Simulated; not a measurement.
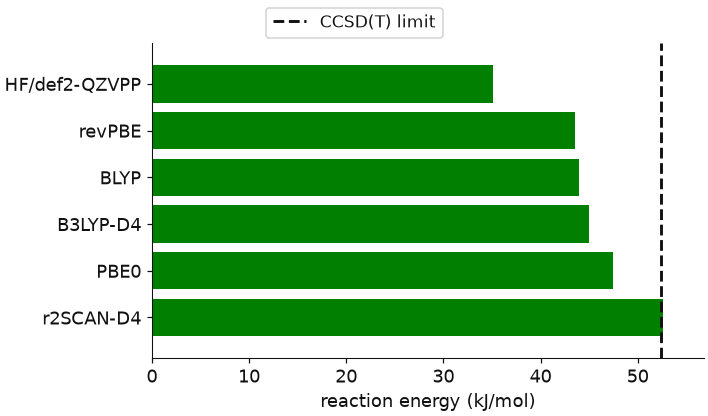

Electronic reaction energy of C₂H₇GaO (OC[CH2][GaH2]) + AsH₃ ([AsH3]) → C₂H₇AsO (OCC[AsH2]) + GaH₃ ([GaH3]) (SMILES in brackets) at several levels (functionals in def2-TZVPP unless a basis is named), isolated molecules at PBE0-D4 triple-zeta geometries, minima by their frequencies, no zero-point or thermal terms. The line is frozen-core CCSD(T) at the basis limit (MP2 extrapolated from triple and quadruple zeta, plus CCSD(T) less MP2 in a smaller set). No dispersion term is added to revPBE, BLYP and PBE0.

**What do zero-point energy and temperature add?**

Zero-point change −1.6 kJ/mol; at 298.15 K and 1 bar the CCSD(T) limit plus thermal terms gives an enthalpy of reaction of 51.6 and a free energy of 50.2 kJ/mol (harmonic PBE0-D4 modes, ideal gas).

**Give the values.**

```
        level  kJ/mol  less CCSD(T) limit
HF/def2-QZVPP    35.1               −17.3
       revPBE    43.6                −8.9
         BLYP    44.0                −8.5
     B3LYP-D4    45.0                −7.4
         PBE0    47.4                −5.0
    r2SCAN-D4    52.6                 0.2
CCSD(T) limit    52.4                 0.0
```

Note: no scalar relativity up to krypton; outer-core shells are correlated without core-valence functions, which makes the correlated values less sure; one conformer of each flexible molecule.
